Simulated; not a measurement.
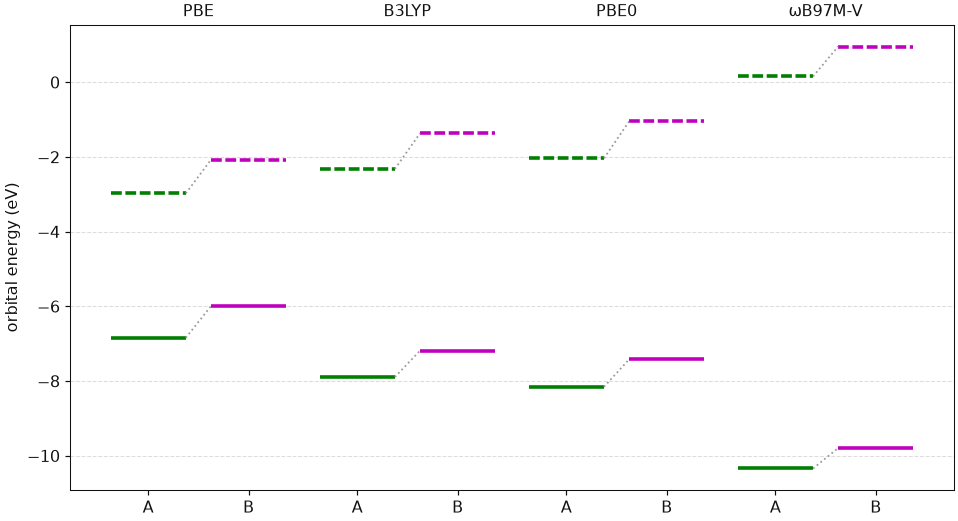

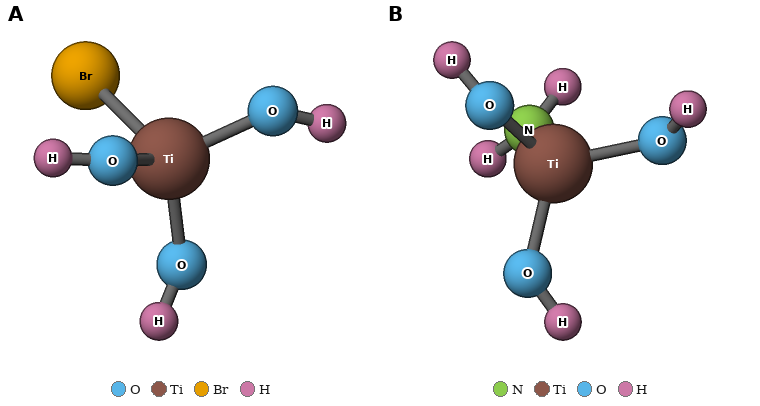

One change: A, TiH₃O₃Br (SMILES [OH][Ti]([OH])([OH])[Br]), becomes B, TiNH₅O₃ (SMILES [NH2][Ti]([OH])([OH])[OH]). Br on Ti is replaced by NH₂. HOMO (solid) and LUMO (dashed) computed in def2-TZVPP at PBE0-D4/def2-TZVP geometries, both minima by their frequencies, gas phase. Empty levels above zero depend strongly on the basis.

What does the change do to HOMO and LUMO?

Answer. PBE: the HOMO rises by 0.85 eV, the LUMO rises by 0.90 eV, and the separation goes from 3.87 to 3.92 eV. B3LYP: the HOMO rises by 0.70 eV, the LUMO rises by 0.95 eV, and the separation goes from 5.57 to 5.82 eV. PBE0: the HOMO rises by 0.74 eV, the LUMO rises by 0.99 eV, and the separation goes from 6.12 to 6.37 eV. ωB97M-V: the HOMO rises by 0.55 eV, the LUMO rises by 0.80 eV, and the separation goes from 10.50 to 10.75 eV.

Do the functionals agree on the effect?

Answer. They agree on the direction for both levels; the HOMO shift lies between 0.55 and 0.85 eV and the LUMO shift between 0.80 and 0.99 eV, while the separations themselves differ by up to 6.8 eV between functionals.
